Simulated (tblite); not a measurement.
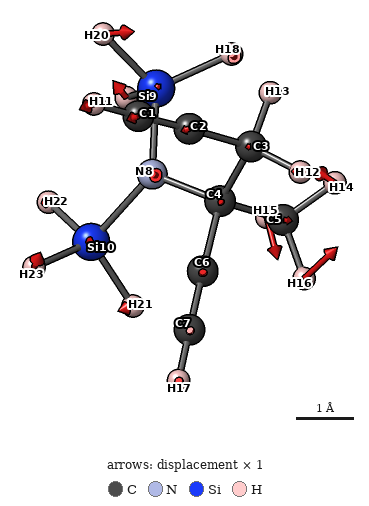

A relaxation of C$_{7}$H$_{13}$NSi$_{2}$. The starting structure is drawn; red arrows show the displacements, at their true length. The two geometries are superimposed by the best rigid fit.

The picture is a ball-and-stick view, seen from a free direction.

The calculation used tblite 0.8.0, GFN2-xTB geometry optimisation, gas phase. 

Q: Atoms of which element are displaced furthest, and by how much?

A: Hydrogen: up to 0.91 Å, against 0.36 Å for nitrogen.

Q: What happened in the run?

A: The energy falls by 14.9 kcal/mol in 87 geometry steps. The atom that moves furthest after the best rigid fit is an H atom (0.91 Å). Largest moves by element: H 0.91 Å, N 0.36 Å, C 0.28 Å, Si 0.15 Å. Some distances before and after: C–Si 2.904 → 2.818 Å, C–N 1.413 → 1.459 Å, C–H 1.132 → 1.087 Å, C–C 1.495 → 1.537 Å. Bond angles that change, for instance: Si–N–Si 113.3° → 123.1°, H–Si–H 105.1° → 111.0°, C–C–N 115.9° → 110.2°. Among other motions, groups turn about C–C by about 50°.

Run time: the GFN2-xTB geometry optimisation behind this (23 atoms in its input) took 1.8 s (wall time) on one thread of Arm Neoverse N1, with a peak memory of 0.18 GiB. The host was shared with other jobs, which can slow a run.
